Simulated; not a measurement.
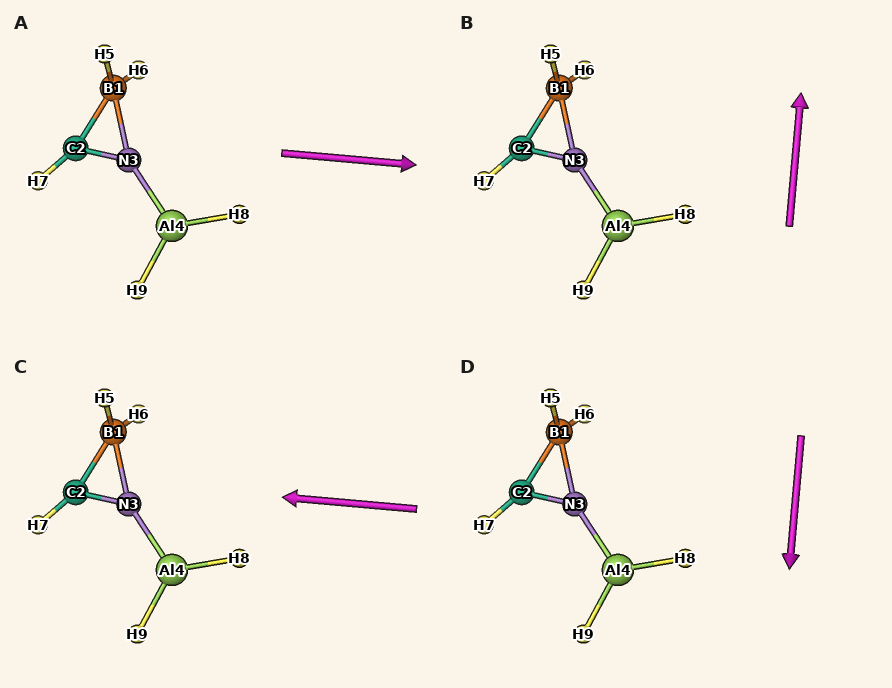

The same molecule four times, each with an arrow. Computed geometry: PBE0-D4/def2-TZVP optimisation. No frequency run is at hand to confirm it as a minimum. Method: RKS PBE0-D4/def2-TZVP.

**Which arrow points along the dipole moment, from the negative to the positive end?**

D. The dipole moment is 3.37 D; it points from the side of H5, H6 to the side of H9 (the outermost atoms at the two ends).

Run time: the PBE0-D4/def2-TZVP run behind this (9 atoms in its input) took 29 s (wall time) on 2 threads of Arm Neoverse V2. The host was shared, so the time is rough. The program was a development build.
